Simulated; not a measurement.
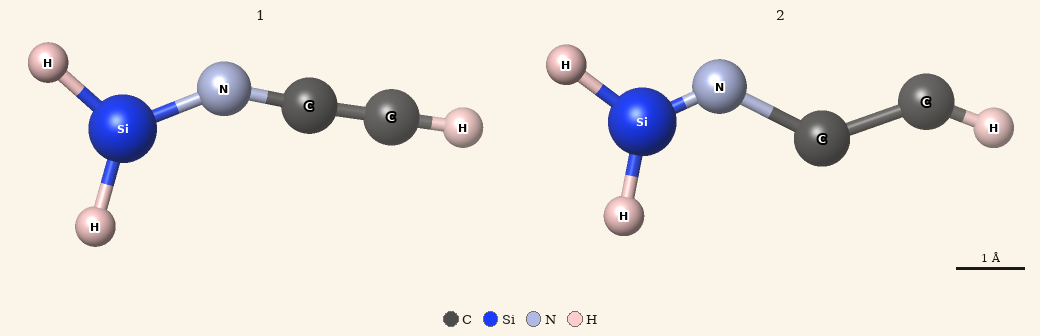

Two geometries of C₂H₃NSi, drawn at one scale. One is the start of a relaxation, the other its converged end. Style: ball-and-stick. Shown face on.

All numbers below come from RKS PBE-D4/def2-SVP. Settings: force threshold 0.03 eV/Å; at most 250 steps.

### Which of the two is the end point?

Structure 1 is the relaxed one. Over 8 geometry steps the energy falls by 1076.1 kJ/mol. The largest force component goes from 34 to 0.017 eV/Å. A C atom moves most after the best rigid fit: 0.50 Å. Largest moves by element: C 0.50 Å, N 0.37 Å, H 0.20 Å, Si 0.10 Å. Some distances before and after: C–N 1.718 → 1.298 Å, C–C 1.644 → 1.238 Å, N–Si 1.262 → 1.620 Å, H–Si 1.420 → 1.503 Å. Among the angles between lasting bonds that change: C–C–N 133.9° → 176.9°, C–C–H 139.6° → 179.9°, Si–N–C 128.8° → 147.4°.

Timing: a run of the calculation behind this (7 atoms in its input) needed 19 s (wall time) on 2 threads of Intel Xeon Platinum 8175M. The host was shared with other jobs. The program was a development build.
